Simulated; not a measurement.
# Sb on one face of a Ti slab

A Ti(0001) slab of 4 atomic planes with 0.25 of a monolayer of Sb on its upper face alone (a = 2.940 Å in the plane for the 1 × 1 cell; the run's own cell, to which the k-points belong, is 2 × 2). Each panel weighs the states by their share in the outer region on that side and the vacuum beyond, unfolded onto the zone of the 1 × 1 surface cell. Computed with PBE (a plane-wave cutoff of 420 eV and 6 × 6 × 1 k-points). Zero is the Fermi level.

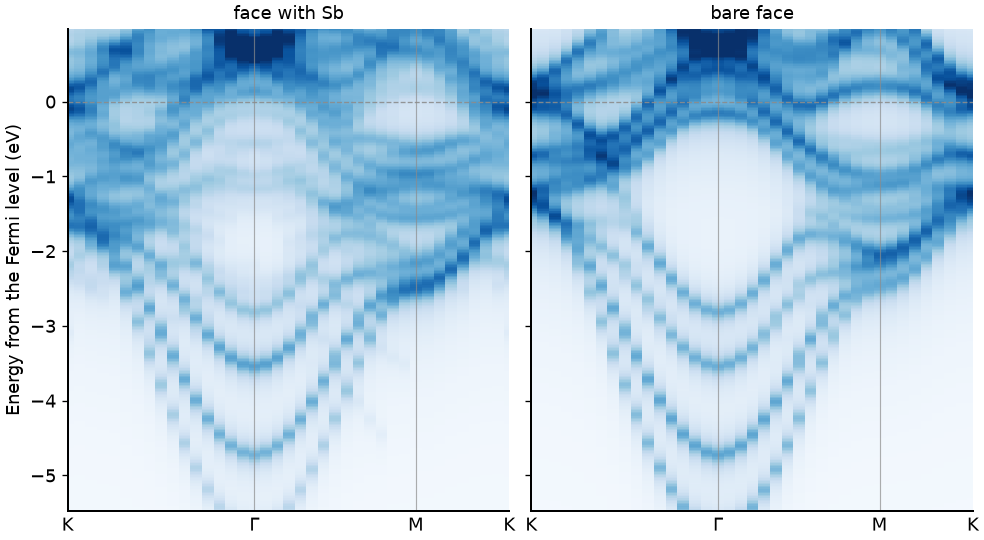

Some levels keep to one side. These, for example, have over 60 % of the weight in the outer layers of one face and under 10 % in those of the other:

| held by | point | energy (eV) | share there (%) | share at the other face (%) |
| --- | --- | --- | --- | --- |
| face with Sb | K | −0.15 | 96 | 1 |
| face with Sb | K | 0.66 | 87 | 4 |
| bare face | K | 0.09 | 99 | 0 |
| bare face | K | 0.26 | 91 | 1 |

The region with Sb holds one atomic plane of Ti and that of the other face two, so Ti's own bands carry less weight in the former. For comparison, half of the levels shown have more than 29 % of their weight in the outer layers with Sb and more than 41 % in those of the other face. In so thin a slab bulk bands appear as separate lines too, which reach both faces. For this picture levels are drawn 200 meV wide (full width at half height); dark means much weight. Each panel has its own colour scale. Spin–orbit coupling is left out; with Sb it would split and shift some states.

Cost of the run (SCF, states at listed k-points, fields at the nuclei and DOS, PBE, Ti16Sb, 17 atoms, k-mesh 6×6×1, cutoff 420 eV): 2.1 min of wall time on 8 threads of Arm Neoverse V1, shared host.
